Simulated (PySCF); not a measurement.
```xyz
16

C    -0.5034    1.0150    2.5461
C    -0.7386    0.3320    1.5911
C    -0.9952   -0.4870    0.4351
Si    0.6724   -1.3564   -0.0651
Si    2.1110    0.3371   -0.7110
C    -1.3323    0.3522   -0.7389
O    -0.6011    1.1860   -1.2236
O    -2.5198    0.0540   -1.2816
H    -0.3176    1.6098    3.3894
H    -1.8050   -1.1886    0.6397
H     0.9835   -2.1657    1.1215
H     0.2583   -2.3246   -1.0965
H     1.9703    1.5421    0.1010
H     3.4870   -0.1546   -0.5176
H     2.0036    0.6582   -2.1333
H    -2.6807    0.5995   -2.0677
```

Geometry: GFN2-xTB.

These are results of PBE0/def2-SVPD, SCF density, gas phase (PySCF 2.14.0), not measurements.

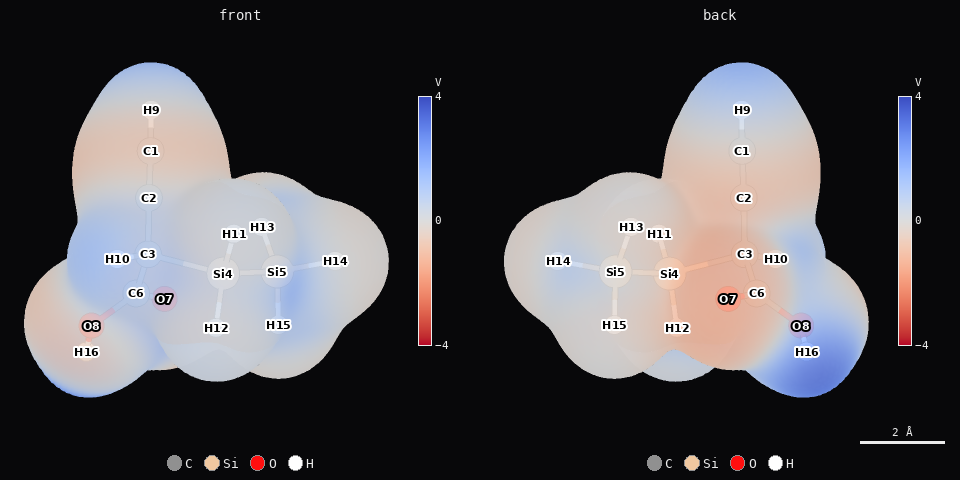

C$_{4}$H$_{8}$O$_{2}$Si$_{2}$ (SMILES C#C[C@H]([SiH2][SiH3])C(=O)O). The electrostatic potential painted on the density surface at 0.002 e/bohr³, seen from the front and from behind; the colour scale runs from red (negative) to blue (positive).

**Describe the electrostatic potential map.**

The most negative region (about −1.3 V) lies over O7, the most positive (about +2.9 V) over H16. O7 is a likely acceptor of a hydrogen bond.

**How polar is the molecule by this calculation?**

Its dipole moment is 1.47 D.

Cost: the TDDFT PBE0/def2-SVPD run behind this (16 atoms in its input) needed 1.9 min of wall time on one thread of Arm Neoverse N1, with a peak memory of 0.96 GiB. The host was shared, so the time is rough.
